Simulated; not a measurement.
## Electronic structure of BCl$_{2}$HO···HF in real space

Input file:

```
crystal:
  periodic: [false, false, false]
  atoms:
    - { symbol: B, position_ang: [0.0, 0.0, 0.0] }
    - { symbol: F, position_ang: [0.0, 0.0, 1.67] }
    - { symbol: Cl, position_ang: [1.6108, 0.0, -0.93] }
    - { symbol: Cl, position_ang: [-1.6108, 0.0, -0.93] }
    - { symbol: O, position_ang: [0.0715, -1.6212, 0.5392] }
    - { symbol: H, position_ang: [-0.475, -2.2058, -0.077] }
    - { symbol: H, position_ang: [0.0453, -1.0266, 1.5024] }
basis:
  gaussian: { orbitals: def2-SVPD }
hamiltonian:
  xc: pbe0
  dispersion: d4
relax:
  f_tol: 0.15
  max_steps: 25
  restrain:
    - { distance: [0, 4], at: 1.41, k: 30.0 }
    - { distance: [6, 1], at: 0.92, k: 30.0 }
    - { distance: [0, 1], at: 2.52, k: 30.0 }
    - { distance: [6, 4], at: 2.21, k: 30.0 }
output:
  orbitals: {}
```

Command:

```sh
dft run input.yaml --threads 4 --pin off --max-ram 5120MiB --backend cpu --events-out ev --progress --plain --runs-dir out
```

The fields are those of the run's last geometry, not of the input's.

Not at a stationary point (largest force 1.0 eV/Å).

Method: RKS PBE0-D4/def2-SVPD.

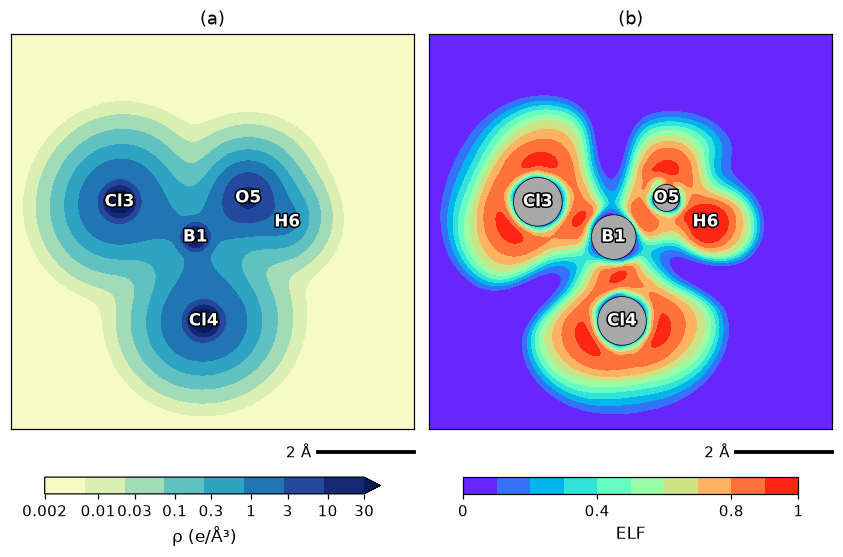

Figure 1. (a) total electron density; (b) electron localisation function on the plane of atoms Cl3, B1 and Cl4. Grey discs cover the atomic cores in the ELF map.

**Interpret the plot.**

- The plane passes through B, Cl, O and H nuclei.
- B–O (1.38 Å): the density is about 2.1 e/Å³ at the midpoint; the ELF peaks at about 0.90 between the atoms, as expected for a short, strongly polar bond.
- B–Cl (1.75 Å): ρ is about 1.4 e/Å³ halfway; the ELF peaks at about 0.90 between the atoms (a polar covalent bond).
- O–H (0.96 Å): ρ at the midpoint is about 3.7 e/Å³; the ELF climbs to about 1 towards the hydrogen, as it does in any bond to H; a covalent bond by its length.
- The ELF also peaks beside Cl4, Cl3 and O5, away from the bonds: lone-pair regions.

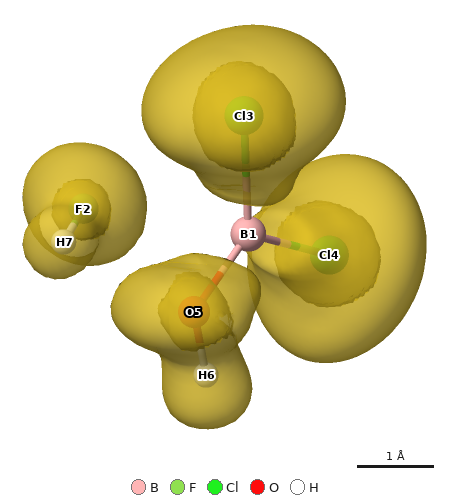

Figure 2. Isosurface of the electron localisation function at 0.75 (yellow), seen across its widest extent. Core shells and regions of very low density are left out.

**Describe the localisation domains.**

At this value the surface marks out two regions on Cl in which the atom's valence shell and bonds are merged, one joined region spread over several atoms (F, H), in which their bonds and any lone pairs are merged and one joined region spread over several atoms (H, O), in which their bonds and any lone pairs are merged.


B1···F2 (2.53 Å): the ELF is about 0.05 at the midpoint.

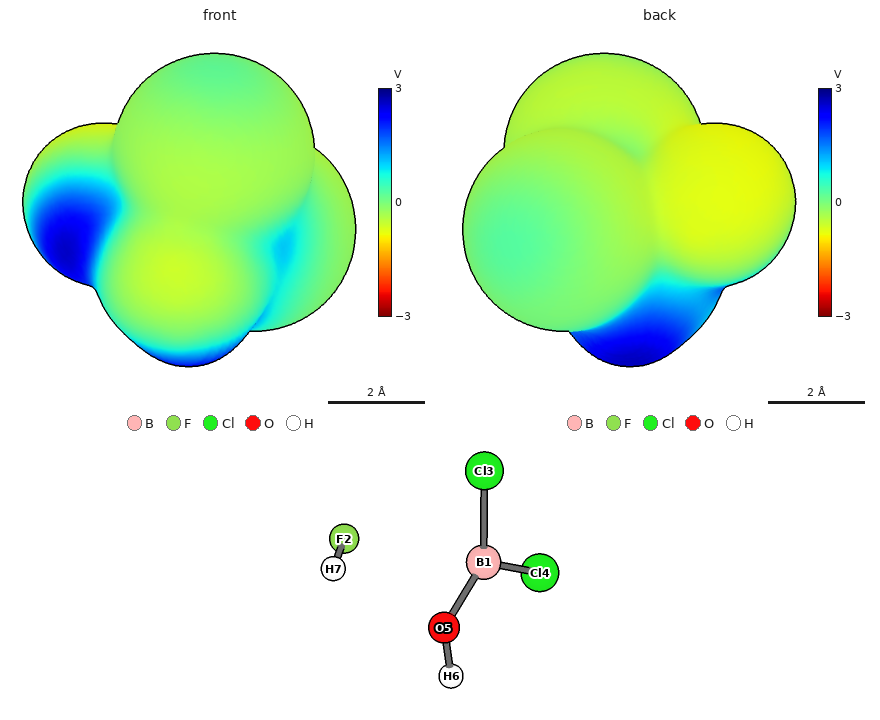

Figure 3. The molecular electrostatic potential painted on the density surface at 0.001 e/bohr³, seen from the front and from behind; the colour scale runs from red (negative) to blue (positive). The bare structure is drawn below in the same view.

**Which sites attract a positive test charge, and which a negative one?**

A positive charge is drawn to the negative regions and a negative charge to the positive ones. The most negative region (about −0.8 V) lies over F2, the most positive (about +2.6 V) over H6 and H7. Cl3 shows a σ-hole: about +0.2 V at the tip opposite its bond, against about −0.4 V on its flanks. Cl4 shows a σ-hole: about +0.3 V at the tip opposite its bond, against about −0.1 V on its flanks.

Timing: a run of the PBE0-D4/def2-SVPD relaxation behind this (7 atoms in its input) took 24 s of wall time on 4 threads of Arm Neoverse V1, with a peak memory of 0.38 GiB. The host was shared with other jobs. The program was a development build.
